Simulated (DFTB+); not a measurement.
# Geometry relaxation of N₂O

N₂O, SMILES N#[N+][O-], computed with GFN1-xTB, R-SCC, dispersion built in (DFTB+ 25.1).

The geometry comes from this level: PBE0-D4/def2-TZVP.

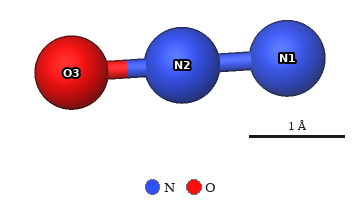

The input geometry (ball-and-stick view, seen at a tilt; atoms are numbered from 1 in the order of the input). Bond lengths as drawn: N–N 1.12 Å and N–O 1.17 Å.

### The input (dftb_in.hsd)
```
Geometry = GenFormat {
  3 C
  N O
     1  1     -0.511700      1.001300     -0.167900
     2  1     -0.008400      0.016500     -0.002800
     3  2      0.520100     -1.017800      0.170700
}

Driver = GeometryOptimisation {
  Optimiser = Rational {}
  MaxSteps = 200
  Convergence = {
    GradElem = 0.01
  }
  AppendGeometries = Yes
}

Hamiltonian = xTB {
  Method = "GFN1-xTB"
  Charge = 0
  SCCTolerance = 1e-08
}

Analysis = {
  PrintForces = Yes
}

Options = {
  WriteResultsTag = Yes
}

ParserOptions = {
  ParserVersion = 14
}
```

Run on 1 thread of Intel Xeon (Sapphire Rapids), 192 GiB of memory available, shared host.

Launched with:
```bash
dftb+ > dftb.out
```

### The program's output
```
|  DFTB+ development version (commit: a23bfb2)

Reading input file 'dftb_in.hsd'
Parser version: 14

--------------------------------------------------------------------------------

Processed input in HSD format written to 'dftb_pin.hsd'

Starting initialization...
--------------------------------------------------------------------------------
OpenMP threads:              1
Chosen random seed:          328671585
Current stacksize:           unlimited
Mode:                        Geometry optimisation relaxation
Self consistent charges:     Yes
SCC-tolerance:                 0.100000E-07
Max. scc iterations:                    100
Shell resolved Hubbard:      Yes
Spin polarisation:           No
Nr. of up electrons:             8.000000
Nr. of down electrons:           8.000000
Periodic boundaries:         No
Electronic solver:           Relatively robust
Mixer:                       Broyden mixer
Mixing parameter:                  0.200000
Nr. of chrg. vec. in memory:            100
Max. SCC-cycles:                        100
Max. nr. of geometry steps:             200
tblite library version:      0.3.0
-> parametrization:          GFN1-xTB
-> repulsion:                Yes
-> dispersion:               Yes
-> halogen bonding:          Yes
-> electrostatics:           Yes
   -> isotropic:             Yes
   -> anisotropic:           No
   -> third-order:           Yes
Electronic temperature:              0.950045E-03 H      0.258520E-01 eV
Initial charges:             Set automatically (system chrg:   0.000E+00)
Included shells:             N:  s, p
                             O:  s, p
Extra options:
                             Mulliken analysis
                             Force calculation
Force type                   original

--------------------------------------------------------------------------------

***  Geometry step: 0

 iSCC Total electronic   Diff electronic      SCC error
    1   -0.10977421E+02    0.00000000E+00    0.10545461E+01
    2   -0.11053941E+02   -0.10977421E+02    0.69066688E+00
    3   -0.11086965E+02   -0.76519974E-01    0.30365258E+00
    4   -0.11087357E+02   -0.33023462E-01    0.19300987E+00
    5   -0.11087502E+02   -0.39258463E-03    0.24525579E-01
    6   -0.11087658E+02   -0.14495910E-03    0.20445672E-02
    7   -0.11087659E+02   -0.15538915E-03    0.69850641E-03
    8   -0.11087659E+02   -0.70931342E-06    0.12434869E-03
    9   -0.11087659E+02   -0.68371037E-07    0.24332242E-06
   10   -0.11087659E+02   -0.31779077E-08    0.11520469E-06
   11   -0.11087659E+02    0.17763568E-14    0.25760416E-07
   12   -0.11087659E+02   -0.53290705E-14    0.76028073E-12

Total Energy:                      -10.9898642533 H         -299.0494 eV
Extrapolated to 0K:                -10.9898642533 H         -299.0494 eV
Total Mermin free energy:          -10.9898642533 H         -299.0494 eV
Force related energy:              -10.9898642533 H         -299.0494 eV

total energy  -1.0989864E+01 H       energy change -1.0989864E+01 H
gradient norm  4.6935404E-02 H/a0    max. gradient  3.2524906E-02 H/a0
step length    0.0000000E+00 a0      max. step      0.0000000E+00 a0

--------------------------------------------------------------------------------

***  Geometry step: 1

 iSCC Total electronic   Diff electronic      SCC error
    1   -0.11105851E+02    0.00000000E+00    0.38907323E-01
    2   -0.11105919E+02   -0.18192698E-01    0.23295965E-01
    3   -0.11105942E+02   -0.67313848E-04    0.80535441E-02
    4   -0.11105941E+02   -0.23181341E-04    0.34958591E-02
    5   -0.11105942E+02    0.34374439E-06    0.27566636E-05
    6   -0.11105942E+02   -0.65195186E-06    0.33482798E-06
    7   -0.11105942E+02   -0.91482377E-12    0.43589674E-08

Total Energy:                      -10.9904643716 H         -299.0658 eV
Extrapolated to 0K:                -10.9904643716 H         -299.0658 eV
Total Mermin free energy:          -10.9904643716 H         -299.0658 eV
Force related energy:              -10.9904643716 H         -299.0658 eV

total energy  -1.0990464E+01 H       energy change -6.0011826E-04 H
gradient norm  4.9622100E-02 H/a0    max. gradient  3.4660232E-02 H/a0
step length    4.6832462E-02 a0      max. step      3.2453570E-02 a0

--------------------------------------------------------------------------------

***  Geometry step: 2

 iSCC Total electronic   Diff electronic      SCC error
    1   -0.11101511E+02    0.00000000E+00    0.71370252E-01
    2   -0.11102604E+02    0.44308814E-02    0.79314114E-02
    3   -0.11102634E+02   -0.10928919E-02    0.58042679E-02
    4   -0.11102634E+02   -0.29510145E-04    0.19390086E-02
    5   -0.11102634E+02   -0.30540260E-06    0.38563612E-03
    6   -0.11102634E+02   -0.16477129E-06    0.49709324E-06
    7   -0.11102634E+02   -0.18584069E-07    0.14583195E-06
    8   -0.11102634E+02   -0.24868996E-13    0.64351102E-09

Total Energy:                      -10.9903858166 H         -299.0636 eV
Extrapolated to 0K:                -10.9903858166 H         -299.0636 eV
Total Mermin free energy:          -10.9903858166 H         -299.0636 eV
Force related energy:              -10.9903858166 H         -299.0636 eV

total energy  -1.0990386E+01 H       energy change  7.8555032E-05 H
gradient norm  4.7948183E-02 H/a0    max. gradient  3.3373560E-02 H/a0
step length    2.9176777E-02 a0      max. step      1.9797161E-02 a0

--------------------------------------------------------------------------------

***  Geometry step: 3

 iSCC Total electronic   Diff electronic      SCC error
    1   -0.11099675E+02    0.00000000E+00    0.56727897E-01
    2   -0.11100164E+02    0.29592552E-02    0.10344546E-01
    3   -0.11100177E+02   -0.48922335E-03    0.50284577E-02
    4   -0.11100177E+02   -0.13351993E-04    0.99643539E-03
    5   -0.11100177E+02    0.53354405E-08    0.11628895E-03
    6   -0.11100177E+02   -0.61510491E-07    0.11070660E-06
    7   -0.11100177E+02   -0.16074075E-09    0.73228067E-07
    8   -0.11100177E+02    0.35527137E-14    0.71829653E-10

Total Energy:                      -10.9907942086 H         -299.0747 eV
Extrapolated to 0K:                -10.9907942086 H         -299.0747 eV
Total Mermin free energy:          -10.9907942086 H         -299.0747 eV
Force related energy:              -10.9907942086 H         -299.0747 eV

total energy  -1.0990794E+01 H       energy change -4.0839201E-04 H
gradient norm  4.3354700E-03 H/a0    max. gradient  2.9781653E-03 H/a0
step length    2.3056126E-02 a0      max. step      1.6361461E-02 a0

Geometry converged

--------------------------------------------------------------------------------
--------------------------------------------------------------------------------
SCC                                    +       0.01 ( 73.3%)       0.05 ( 89.8%)
--------------------------------------------------------------------------------
Missing                                +       0.01 ( 26.7%)       0.01 ( 10.2%)
Total                                  =       0.02 (100.0%)       0.06 (100.0%)
--------------------------------------------------------------------------------
```

### File detailed.out
```
Fermi distribution function

Geometry optimization step: 3

********************************************************************************
 iSCC Total electronic   Diff electronic      SCC error
    8   -0.11100177E+02    0.35527137E-14    0.71829653E-10
********************************************************************************

 Total charge:    -0.00000000

 Atomic gross charges (e)
 Atom           Charge
    1      -0.23176884
    2       0.60581172
    3      -0.37404287

Nr. of electrons (up):     16.00000000
Atom populations (up)
 Atom       Population
    1       5.23176884
    2       4.39418828
    3       6.37404287

l-shell populations (up)
 Atom Sh.   l       Population
    1   1   0       1.61970962
    1   2   1       3.61205922
    2   1   0       1.26644248
    2   2   1       3.12774580
    3   1   0       1.71080187
    3   2   1       4.66324100

Orbital populations (up)
 Atom Sh.   l   m       Population  Label
    1   1   0   0       1.61970962  s
    1   2   1  -1       1.21390378  p_y
    1   2   1   0       1.19707067  p_z
    1   2   1   1       1.20108477  p_x
    2   1   0   0       1.26644248  s
    2   2   1  -1       0.96647971  p_y
    2   2   1   0       1.09618164  p_z
    2   2   1   1       1.06508445  p_x
    3   1   0   0       1.71080187  s
    3   2   1  -1       1.35659183  p_y
    3   2   1   0       1.69372438  p_z
    3   2   1   1       1.61292479  p_x

Fermi level:                        -0.4048681765 H          -11.0170 eV
Band energy:                       -11.0981589221 H         -301.9963 eV
TS:                                  0.0000000000 H            0.0000 eV
Band free energy (E-TS):           -11.0981589221 H         -301.9963 eV
Extrapolated E(0K):                -11.0981589221 H         -301.9963 eV
Input / Output electrons (q):     16.0000000000     16.0000000000

Energy H0:                         -11.1363033873 H         -303.0342 eV
Energy SCC:                          0.0361259014 H            0.9830 eV
Total Electronic energy:           -11.1001774859 H         -302.0512 eV
Repulsive energy:                    0.1097740466 H            2.9871 eV
Halogen correction energy:           0.0000000000 H            0.0000 eV
Total energy:                      -10.9907942086 H         -299.0747 eV
Extrapolated to 0:                 -10.9907942086 H         -299.0747 eV
Total Mermin free energy:          -10.9907942086 H         -299.0747 eV
Force related energy:              -10.9907942086 H         -299.0747 eV

Non-constrained calculation

SCC converged

Full geometry written in geo_end.{xyz|gen}

Total Forces
    1      0.001526327846     -0.002978165257      0.000497227036
    2     -0.000362631329      0.000692695517     -0.000111841279
    3     -0.001163696517      0.002285469739     -0.000385385757

Maximal derivative component:        0.297817E-02 au

Dipole moment:   -0.05418085    0.10617344   -0.01784326 au
Dipole moment:   -0.13771401    0.26986598   -0.04535306 Debye

Geometry converged
```

### Trajectory as extended XYZ (Å, eV, eV/Å), 4 frames, from step=0 to step=3
```
3
Properties=species:S:1:pos:R:3 step=0 energy=-299.04944
N    -0.5117    1.0013   -0.1679
N    -0.0084    0.0165   -0.0028
O     0.5201   -1.0178    0.1707
3
Properties=species:S:1:pos:R:3 step=1 energy=-299.06577
N    -0.5029    0.9841   -0.1650
N    -0.0107    0.0210   -0.0035
O     0.5136   -1.0051    0.1686
3
Properties=species:S:1:pos:R:3 step=2 energy=-299.06363
N    -0.5040    0.9862   -0.1654
N    -0.0053    0.0105   -0.0018
O     0.5093   -0.9967    0.1671
3
Properties=species:S:1:pos:R:3 step=3 energy=-299.07475
N    -0.5055    0.9893   -0.1659
N    -0.0082    0.0161   -0.0027
O     0.5137   -1.0053    0.1686
```

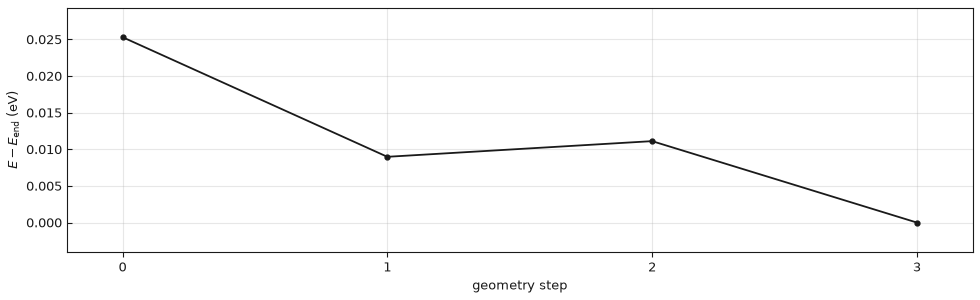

Progress of the relaxation, step by step (steps are counted from 0). The energy falls by 0.025 eV in 3 geometry steps. The largest moves after the best rigid fit, 0.014 Å, are those of N1 and O3. Largest moves by element: O 0.014 Å, N 0.014 Å. Among the contacts that change: N2–O3 1.174 → 1.160 Å, N1–N2 1.118 → 1.105 Å. (Atoms are counted from 1 in the order of the input.)

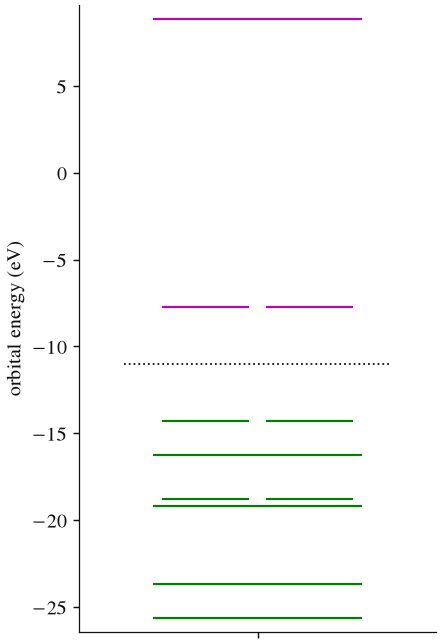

Orbital energies near the frontier; the dotted line parts filled from empty levels, and levels within 0.02 eV of each other stand side by side. Highest filled −14.32 eV, lowest empty −7.71 eV, 6.61 eV apart.

### Results in brief

| quantity | value |
| --- | --- |
| outcome | converged |
| Mermin free energy | −10.990794 hartree |
| basis functions | 12 |
| largest force | 0.174 eV/Å |
| HOMO | −14.32 eV |
| LUMO | −7.71 eV |
| dipole moment | 0.31 D |
| peak memory | 0.071 GiB |

### Remarks

Settings noted for this run: gtol. These settings are looser than, or depart from, a standard set-up, so the numbers are not reference values for this system.

The DFTB+ run behind this (3 atoms in its input) took 0.1 s (wall time) on one thread of Intel Xeon Platinum 8488C (Sapphire Rapids). The machine was shared, so the time is rough.
